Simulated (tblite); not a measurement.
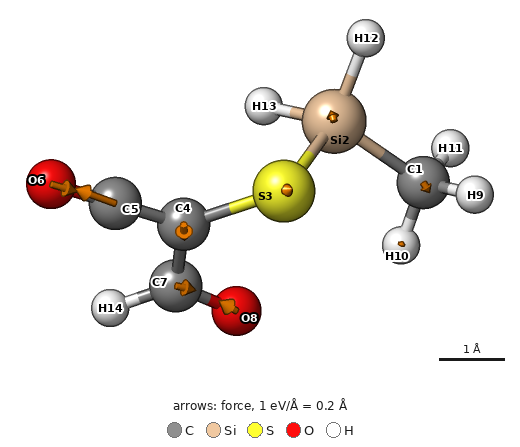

Starting geometry of C4H6O2SSi with the computed forces as orange arrows. A ball-and-stick model, seen from a free direction.

Level of theory: tblite 0.8.0, GFN2-xTB geometry optimisation, gas phase. 

### What follows when this structure is relaxed?

It isn't relaxed: the largest force vector, on C5, is 3.97 eV/Å. The final displacements have little in common with the starting forces (cosine between the two patterns 0.04). O6 moves most after the best rigid fit: 1.33 Å. Largest moves by element: O 1.33 Å, S 1.19 Å, H 0.75 Å, C 0.62 Å, Si 0.43 Å. Some distances before and after: Si2–O8 3.399 → 2.437 Å, Si2–S3 2.146 → 2.207 Å, S3–C4 1.738 → 1.794 Å, C4–C7 1.483 → 1.428 Å. Among the angles between lasting bonds that change: S3–Si2–H12 107.7° → 91.5°, C1–Si2–H13 112.3° → 122.8°, C5–C4–C7 118.2° → 126.7°. Among other motions, groups turn about S3–C4 by about 65°, Si2–S3 by about 45°. Over 117 geometry steps the energy falls by 8.20 kcal/mol. The run took 0.93 s on 1 thread of Arm Neoverse V1, on a shared host.
